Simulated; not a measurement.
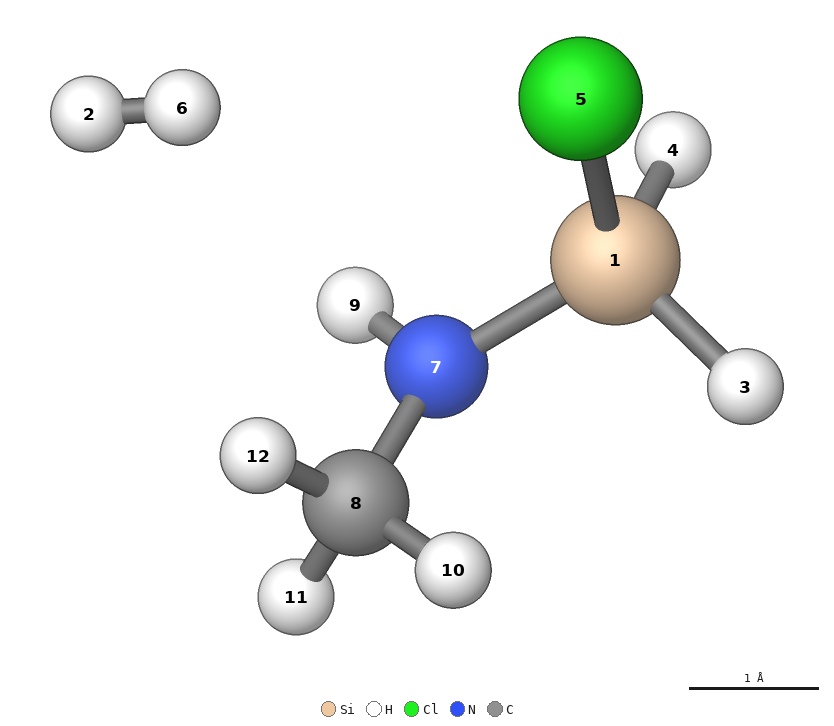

Computed geometry: PBE0-D4/def2-TZVP optimisation. No frequency run is at hand to confirm it as a minimum.

Describe the coordination of atom 1.

Si1 has 4 neighbours (H3 at 1.48, H4 at 1.48, Cl5 at 2.08, N7 at 1.70 Å); the arrangement is tetrahedral.

What is the geometry at C8?

C8 has 4 neighbours (N7 at 1.45, H10 at 1.09, H11 at 1.09, H12 at 1.10 Å); the arrangement is tetrahedral.

What is the dihedral angle Cl5–Si1–N7–C8?

70° in size, that is gauche.

Run time: the PBE0-D4/def2-TZVP run behind this (12 atoms in its input) took 2 min of wall time on 4 threads (processor not recorded). The program was a development build.
